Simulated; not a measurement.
# CoO: energy against volume, part 3 of 3

The task, for CoO: follow energy and moments against volume.

DFT PBE+U, scalar-relativistic, plane waves, PAW.

**8. V/V0 = 1.18, start: ferromagnetic**

Input file input.yaml:

```yaml
crystal:
  lattice:
    - [2.8122022859, 0.0, 0.0]
    - [0.0, 2.8122022859, 0.0]
    - [0.0, 0.0, 2.8122022859]
  atoms:
    - { symbol: Co, position: [0.0, 0.0, 0.0], spin: 3.0 }
    - { symbol: O, position: [0.5, 0.5, 0.5] }
basis:
  ecutwfc: 420
kpoints:
  mp_grid: { grid: [10, 10, 10] }
hamiltonian:
  xc: pbe
  hubbard: { sites: [{ species: Co, l: d, u_eff: 3.32 }] }
scf:
  occupations: { method: gaussian, width: 0.02 }
output:
  forces: true
  stress: true
  eigenvalues: true
  populations: true
magnetization:
  spin_polarized: true
```

Run with:

```console
$ dft run input.yaml --threads 1 --pin off --max-ram 2560MiB --backend cpu --events-out ev --progress --plain --runs-dir out
```

Log:

```text
Warning: RAYON_NUM_THREADS=1 ignored (pool sized by the plan → 1); use --threads N
Co: projections on atomic orbitals take those of the free atom [Ne] 3s2 3p6 3d7 4s2, of charge +0.00 (hamiltonian.pseudopotentials.projection_atoms); the dataset's partial waves leave at most 1.4e-6 of an orbital's norm unspanned inside its sphere
O: projections on atomic orbitals take those of the free atom [He] 2s2 2p4, of charge +0.00 (hamiltonian.pseudopotentials.projection_atoms); the dataset's partial waves leave at most 1.9e-8 of an orbital's norm unspanned inside its sphere
Engine: dft, x86_64-unknown-linux-gnu
Pseudopotentials: kind: paw
Pseudopotential: Co, paw, valence charge 17, recommended cutoff 420 eV (normal), Co.paw
Pseudopotential: O, paw, valence charge 6, recommended cutoff 420 eV (normal), O.paw
Functional definition: PBE
  parameter kappa = 0.804
  parameter beta = 0.06672455060314922
  exchange = pbe_x(kappa = kappa, mu = beta*pi^2/3)
  correlation = pbe_c(beta = beta)
Crystal: 2 atoms, lattice volume = 22.240 Å³
Basis set: ecut = 420 eV, 461 PW (Γ), exchange–correlation on 40×40×40 points (8 copies of the dense FFT grid, shifted against one another)
Bands: 17, of which v1, the nominal top of the filled ones, is band 12 counted from 1 (11 counted from 0)
Symmetry: 48 space group operations
Space group: Pm-3m (ITA 221), of the structure as read, at distance tolerance 2.8e-5 Å
Magnetic group: BNS 221.92 (UNI 1594), of the structure as read, at distance tolerance 2.8e-5 Å
k-points: 56 of 1000
Non-local potential: Co, projectors of the file, l = 0: 3, l = 1: 2, l = 2: 3, l = 3: 1
Non-local potential: O, projectors of the file, l = 0: 2, l = 1: 2, l = 2: 1
PAW form: soft (Blöchl's): semilocal exchange-correlation on the pseudo side does not see the compensation charge
PAW one-centre angular grid: Co, 590 points (default); XC on 64 Gauss nodes
PAW one-centre angular grid: O, 110 points (default); XC on 64 Gauss nodes
Initial density: superposition of atomic densities (chi_scale 0.1, normalization cell, long waves kept (reshape's long-wave potential 0.00 eV rms))
Starting moments: Σ|m| = 3 μB on 1 of 2 sites
Initial wavefunctions: pseudopotential atomic-orbital guess
Functional: x = pbe(κ = 0.804, μ = 0.2195149727645171), c = pbe(β = 0.06672455060314922)
SCF iter   1: F=—  HF=-5694.160316 eV  |F-HF|=—  |Δ(HF+E_count)|=         —  Δρ=5.39e-1 (↑1.74e-1 ↓5.39e-1)  dr2=8.72e1  dr2_m=1.08e1  M=0.546 μB ∫|m|=0.556 μB  β_m=0.30  ethr=3.10e-3  ⟨swp⟩=5.0  Hψ=8413  notcnv=0
preconditioner: auto → none  [insulator: Δε(μ)=0.028 eV  Ē_g=13.636 eV  σ=0.020 eV  W_gap=0.53  n_scr=6 (ndim 8)  ℏωp=30.5 eV  f_vac=0.000  D(μ)=0.70/eV (n_scr^D=6)  ε∞_Penn≈6.0]
SCF iter   2: F=—  HF=-5711.322754 eV  |F-HF|=—  |Δ(HF+E_count)|=    1.72e1  Δρ=5.22e-1 (↑3.50e-1 ↓5.22e-1)  dr2=1.23e2  dr2_m=2.53e0  M=3.888 μB ∫|m|=3.888 μB  β_m=1.00  ethr=3.10e-3  ⟨swp⟩=4.0  Hψ=5932  notcnv=0  defer=144
SCF iter   3: F=—  HF=-5690.663990 eV  |F-HF|=—  |Δ(HF+E_count)|=    2.07e1  Δρ=1.40e-1 (↑1.40e-1 ↓1.28e-1)  dr2=1.37e1  dr2_m=8.26e-2  M=3.198 μB ∫|m|=3.203 μB  β_m=0.30  ethr=3.10e-3  ⟨swp⟩=3.7  Hψ=5382  notcnv=0  defer=79
SCF iter   4: F=—  HF=-5690.160813 eV  |F-HF|=—  |Δ(HF+E_count)|=   5.03e-1  Δρ=1.05e-1 (↑1.05e-1 ↓8.68e-2)  dr2=6.47e0  dr2_m=1.32e-1  M=3.114 μB ∫|m|=3.121 μB  β_m=0.30  ethr=3.10e-3  ⟨swp⟩=2.1  Hψ=3424  notcnv=0  defer=85
SCF iter   5: F=—  HF=-5689.859366 eV  |F-HF|=—  |Δ(HF+E_count)|=   3.01e-1  Δρ=6.21e-2 (↑6.21e-2 ↓3.62e-2)  dr2=1.22e0  dr2_m=1.57e-1  M=3.014 μB ∫|m|=3.022 μB  β_m=0.30  ethr=3.10e-3  ⟨swp⟩=2.7  Hψ=3776  notcnv=0  defer=92
SCF iter   6: F=—  HF=-5690.060027 eV  |F-HF|=—  |Δ(HF+E_count)|=   2.01e-1  Δρ=3.92e-2 (↑3.92e-2 ↓2.04e-2)  dr2=3.41e-1  dr2_m=1.01e-1  M=3.002 μB ∫|m|=3.010 μB  β_m=0.30  ethr=3.10e-3  ⟨swp⟩=2.0  Hψ=3303  notcnv=0  defer=97
SCF iter   7: F=—  HF=-5690.192210 eV  |F-HF|=—  |Δ(HF+E_count)|=   1.32e-1  Δρ=2.16e-2 (↑2.16e-2 ↓1.66e-2)  dr2=6.99e-3  dr2_m=7.34e-2  M=3.000 μB ∫|m|=3.008 μB  β_m=0.30  ethr=1.48e-3  ⟨swp⟩=2.1  Hψ=2797  notcnv=0  defer=99
SCF iter   8: F=—  HF=-5690.279519 eV  |F-HF|=—  |Δ(HF+E_count)|=   8.73e-2  Δρ=1.49e-2 (↑1.49e-2 ↓1.31e-2)  dr2=7.44e-4  dr2_m=3.99e-2  M=3.000 μB ∫|m|=3.009 μB  β_m=0.30  ethr=3.04e-5  ⟨swp⟩=2.5  Hψ=3723  notcnv=0  defer=99
SCF iter   9: F=—  HF=-5690.324298 eV  |F-HF|=—  |Δ(HF+E_count)|=   4.48e-2  Δρ=1.09e-2 (↑1.09e-2 ↓9.04e-3)  dr2=1.03e-3  dr2_m=2.00e-2  M=3.000 μB ∫|m|=3.009 μB  β_m=0.30  ethr=3.24e-6  ⟨swp⟩=2.0  Hψ=3869  notcnv=0  defer=99
Mixer restart at iter 9: flushing history
spin-set hold released at iteration 9 (site moments contracting): the magnetisation degrees of freedom join the quasi-Newton model from the next iteration; the mixer history was flushed
SCF iter  10: F=—  HF=-5690.346913 eV  |F-HF|=—  |Δ(HF+E_count)|=   2.26e-2  Δρ=8.10e-3 (↑6.98e-3 ↓8.10e-3)  dr2=2.07e-4  dr2_m=1.16e-2  M=3.000 μB ∫|m|=3.010 μB  β_m=0.65  ethr=3.24e-6  ⟨swp⟩=2.1  Hψ=3402  notcnv=0  defer=99
SCF iter  11: F=—  HF=-5690.381640 eV  |F-HF|=—  |Δ(HF+E_count)|=   3.47e-2  Δρ=1.08e-2 (↑7.33e-3 ↓1.08e-2)  dr2=5.97e-2  dr2_m=8.48e-4  M=3.001 μB ∫|m|=3.014 μB  β_m=0.44  ethr=9.02e-7  ⟨swp⟩=3.0  Hψ=4581  notcnv=0  defer=99  recentre
SCF iter  12: F=—  HF=-5690.371026 eV  |F-HF|=—  |Δ(HF+E_count)|=   1.06e-2  Δρ=1.18e-3 (↑8.58e-4 ↓1.18e-3)  dr2=2.01e-5  dr2_m=2.10e-4  M=3.002 μB ∫|m|=3.014 μB  β_m=0.66  ethr=9.02e-7  ⟨swp⟩=3.0  Hψ=4619  notcnv=0  defer=99
SCF iter  13: F=—  HF=-5690.371154 eV  |F-HF|=—  |Δ(HF+E_count)|=   1.28e-4  Δρ=7.10e-4 (↑7.10e-4 ↓3.56e-4)  dr2=4.76e-5  dr2_m=4.29e-5  M=3.002 μB ∫|m|=3.015 μB  β_m=0.70  ethr=8.72e-8  ⟨swp⟩=2.0  Hψ=3620  notcnv=0  defer=99
SCF iter  14: F=—  HF=-5690.371168 eV  |F-HF|=—  |Δ(HF+E_count)|=   1.42e-5  Δρ=2.26e-4 (↑1.06e-4 ↓2.26e-4)  dr2=1.74e-5  dr2_m=2.28e-6  M=3.002 μB ∫|m|=3.015 μB  β_m=0.62  ethr=8.72e-8  ⟨swp⟩=2.0  Hψ=3250  notcnv=0  defer=99
SCF iter  15: F=—  HF=-5690.371165 eV  |F-HF|=—  |Δ(HF+E_count)|=   2.94e-6  Δρ=7.71e-5 (↑1.94e-5 ↓7.71e-5)  dr2=9.05e-7  dr2_m=4.27e-7  M=3.002 μB ∫|m|=3.015 μB  β_m=0.81  ethr=7.55e-8  ⟨swp⟩=2.2  Hψ=2339  notcnv=0  defer=99
SCF iter  16: F=-5690.371165 eV  HF=-5690.371165 eV  |F-HF|=2.57e-10  |Δ(HF+E_count)|=   1.52e-7  Δρ=3.18e-6 (↑3.18e-6 ↓2.08e-6)  dr2=3.86e-10  dr2_m=1.29e-9  M=3.002 μB ∫|m|=3.015 μB  ethr=4.35e-10  ⟨swp⟩=5.6  Hψ=7881  notcnv=0
SCF 1 converged in 16 iterations: F = -5690.371165 eV  dr2 = 3.86e-10
Symmetry: 8 space group operations
k-points: 162 of 1000
Initial density: read from a saved state, or passed on in memory by an earlier SCF of this step, an earlier step, the calling program or the single point that the run made first
Starting moments: Σ|m| = 3 μB on 1 of 2 sites; this step starts from the density that it was given
Initial wavefunctions: those read from a saved state, or passed on in memory by an earlier step or the calling program
iter 1 solved again at ethr=1.68e-12 eV; its pass at ethr=4.35e-6 eV (dr2=3.87e-10 eV) is discarded
SCF iter   1: F=—  HF=-5690.371165 eV  |F-HF|=—  |Δ(HF+E_count)|=         —  Δρ=3.18e-6 (↑3.18e-6 ↓2.07e-6)  dr2=3.87e-10  dr2_m=1.28e-9  M=3.002 μB ∫|m|=3.015 μB  ethr=1.68e-12  ⟨swp⟩=1.0  Hψ=33358  notcnv=0
preconditioner: auto → none  [insulator: Δε(μ)=0.549 eV  Ē_g=13.407 eV  σ=0.020 eV  W_gap=0.67  n_scr=6 (ndim 8)  ℏωp=30.5 eV  f_vac=0.000  D(μ)=0.08/eV (n_scr^D=0)  ε∞_Penn≈6.2]
SCF iter   2: F=—  HF=-5690.368850 eV  |F-HF|=—  |Δ(HF+E_count)|=   2.32e-3  Δρ=1.18e-3 (↑4.08e-4 ↓1.18e-3)  dr2=3.63e-4  dr2_m=3.68e-5  M=3.002 μB ∫|m|=3.015 μB  ethr=4.35e-6  ⟨swp⟩=1.0  Hψ=29188  notcnv=0
SCF iter   3: F=—  HF=-5690.371165 eV  |F-HF|=—  |Δ(HF+E_count)|=   2.31e-3  Δρ=4.79e-5 (↑3.89e-5 ↓4.79e-5)  dr2=9.19e-7  dr2_m=1.70e-8  M=3.002 μB ∫|m|=3.015 μB  ethr=3.24e-6  ⟨swp⟩=1.0  Hψ=12974  notcnv=0
SCF iter   4: F=-5690.371165 eV  HF=-5690.371165 eV  |F-HF|=9.82e-10  |Δ(HF+E_count)|=   5.71e-8  Δρ=1.33e-6 (↑9.99e-7 ↓1.33e-6)  dr2=1.07e-9  dr2_m=1.54e-11  M=3.002 μB ∫|m|=3.015 μB  ethr=4.35e-10  ⟨swp⟩=1.0  Hψ=12312  notcnv=0
SCF 2 converged in 4 iterations: F = -5690.371165 eV  dr2 = 1.07e-9
an SCF along what the orbitals of the run's state read of its open shells (or to have them read: on a GPU, or by another smearing), with 40 of the crystal's symmetry operations given up (162 k-points in place of 56), reached no lower state that the run goes on to. This is no proof of a minimum
SCF converged after 16 iterations
Magnetization: 3.0020 μB (13.0010 up, 9.9990 down)
Absolute magnetization: 3.0131 μB (∫|ρ↑−ρ↓|, with the PAW one-centre terms)
Spin contamination: 0.0037 ħ² per cell (⟨S²⟩ above its minimum at these occupations)
Per-site moments (μB) at R_I (Å): [(2.6639850194799846, 1.0046184308201536), (0.2615782554842132, 1.0046184308201536)]
Free energy (F): -5690.371165 eV
Harris-Foulkes:  -5690.371165 eV  (|F-HF|=2.57e-10)
Internal energy: -5690.371150 eV  (E = F + TS)
E sigma→0 (E₀):  -5690.371157 eV
Entropy (-TS):   -0.000015 eV (-0.008 meV/atom)
Fermi energy:    10.618065 eV
--- Per-component energies (eV) ---
  E_band       = -375.260416
  E_kinetic    = 609.932676
  E_local      = -3594.029258  (includes V_loc(G=0)·N_el)
  E_nonlocal   = 512.746122
  E_hartree    = 1462.098952
  E_xc         = -226.648524
  E_vxc        = -291.002180  (∫ρ·V_xc dr)
  E_hubbard    = 0.526174  (on-site DFT+U / exact-exchange correction)
  E_vhub       = -11.029723  (the Hubbard potential's part of the band-sum identity)
  E_paw        = -1675.339409  (= ΣΔE_a)
  E_vpaw       = -526.079748  (= ΣTr[D̂ρ^β])
  E_aug_tail   = 0.002469  (compensation charges beyond the density's cutoff)
  E_ewald      = -2779.660353
  E_smearing   = -0.000015  (= −TS)
  E_closure    = 0.000000  (closes the sum)
  Σ components = -5690.371165   (vs F -5690.371165, Δ=0.00e0)
--- Forces (eV/Å), atoms counted from 1 ---
  atom   1  Co    -0.00000000     0.00000000     0.00000000
  atom   2  O      0.00000000    -0.00000000    -0.00000000
  max |Σ_I F_I| component: 3.41e-29 eV/Å
--- Stress (GPa, compression-positive) ---
      -20.351806      -0.000000      -0.000000
        0.000000     -20.351806       0.000000
        0.000000       0.000000     -20.351806
  P = ⅓ Tr σ = -20.3518 GPa (-203.518 kbar)
--- Band table (eV; the first three rows and the last of 112) ---
  k-point 0 ↑: bands = ["-86.4479", "-49.6845", "-49.6845", "-49.6845", "-7.1220", "5.6549", "5.6549", "6.0316", "6.0316", "6.0316", "9.4065", "9.4065", "9.4065", "10.4923", "25.1470", "25.1470", "27.6762"]
  k-point 1 ↑: bands = ["-86.4476", "-49.6883", "-49.6842", "-49.6842", "-7.0506", "5.6543", "5.6737", "5.9440", "5.9440", "6.0357", "8.5653", "9.5264", "9.5264", "11.3860", "24.1208", "25.2420", "27.5875"]
  k-point 2 ↑: bands = ["-86.4468", "-49.6983", "-49.6834", "-49.6834", "-6.8557", "5.4553", "5.7232", "5.7362", "5.7362", "6.0467", "7.7536", "9.8207", "9.8207", "12.5909", "22.3040", "25.5276", "27.3144"]
  k-point 55 ↓: bands = ["-83.2015", "-46.5495", "-46.5495", "-46.5495", "-4.7557", "7.0790", "7.0790", "7.0790", "9.1445", "9.1445", "13.6747", "13.6747", "13.6747", "17.5548", "17.5548", "17.5548", "23.2827"]
Occupation matrices written to <dir>
--- Löwdin populations: 2 sites ---
  site symbol       q [e]    m [muB]
     0     Co     15.8459     2.6990
     1      O      7.0050     0.3002
  spilling = 0.006482 (of n_electrons = 23.000000)
```

Wall time 7.7 s (1 thread of AMD EPYC 9R45 (Zen 5), shared host); peak memory 0.7 GiB.

This run gives -2845.1856 eV/atom at zero smearing, pressure -20.35 GPa and no gap on the mesh. Site moments in spheres: Co +2.66, O +0.26 μB; cell moment 3.00 μB. The log warns that the count of filled bands differs between k-points.

**9. What the volume changes**

The cell is scaled evenly at fixed fractional positions; V0 is the volume of the base cell. Start: ferromagnetic. The moments by site are integrated in spheres around the atoms, sized by the neighbour distance.

| V/V0 | energy above the lowest (meV/atom) | pressure (GPa) | cell moment (μB) | site moments (μB) |
| --- | --- | --- | --- | --- |
| 0.80 | 317 | 66.0 | 3.00 | Co +2.53, O +0.35 |
| 0.86 | 136 | 38.0 | 3.00 | Co +2.56, O +0.33 |
| 0.92 | 39.3 | 18.0 | 3.00 | Co +2.59, O +0.31 |
| 0.96 | 9.19 | 8.0 | 3.00 | Co +2.60, O +0.30 |
| 1.00 | 0.00 | 0.0 | 3.00 | Co +2.61, O +0.29 |
| 1.04 | 7.84 | -6.4 | 3.00 | Co +2.63, O +0.28 |
| 1.10 | 44.1 | -13.8 | 3.00 | Co +2.64, O +0.27 |
| 1.18 | 126 | -20.4 | 3.00 | Co +2.66, O +0.26 |

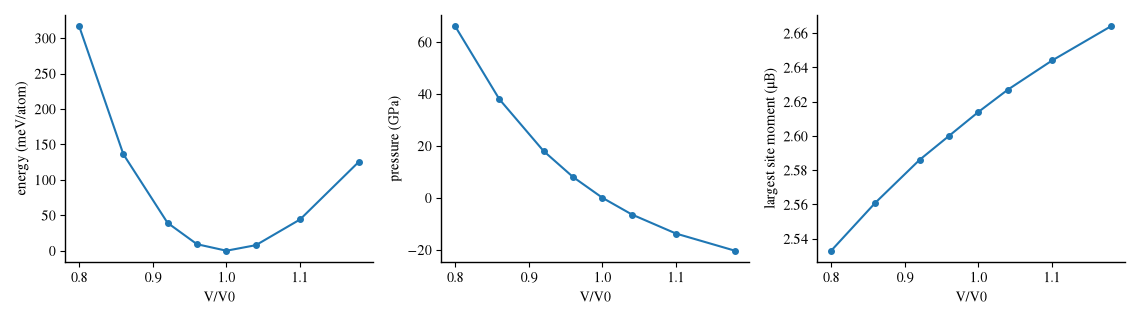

Energy above the lowest point and pressure, with the largest site moment against volume.

**10. Outcome**

What follows sums up all 3 parts.

| quantity | value |
| --- | --- |
| lowest point, start “ferromagnetic” | V/V0 = 1.00 |

**Reading.** For the start “ferromagnetic” the lowest point lies at V/V0 = 1.00. The pressure passes through zero near V/V0 = 1.000, about 9.42 Å³/atom. The largest site moment goes from 2.53 μB at the smallest volume to 2.66 μB at the largest, growing as the bands narrow. The magnetic state reached may not be the lowest one.
